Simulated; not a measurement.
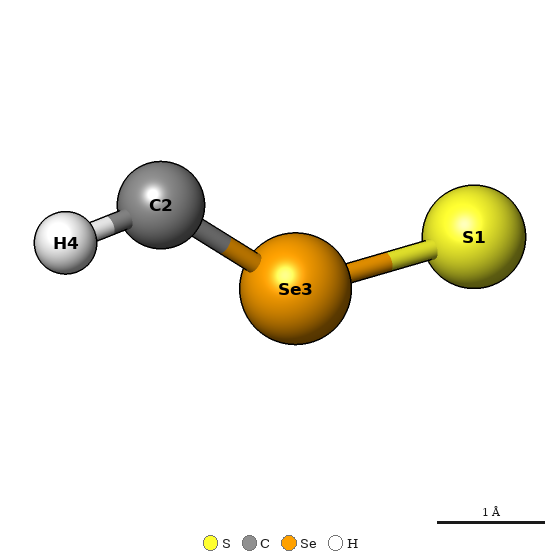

Atoms carry their numbers in the input. The species has charge +1 and is a spin singlet. The computed structure is the end point of a PBE-D4/def2-SVP optimisation. No frequency run is at hand to confirm it as a minimum.

Q: How are the neighbours of atom 3 arranged?

A: Se3 has 2 neighbours (S1 at 2.04, C2 at 1.70 Å); the arrangement is bent.

Q: Describe the coordination of atom 2.

A: C2 has 2 neighbours (Se3 at 1.70, H4 at 1.11 Å); the arrangement is bent.

Run time: a run of the calculation behind this (4 atoms in its input) needed 13 s on 2 threads of Arm Neoverse V2. The host was shared, and the program was a development build.
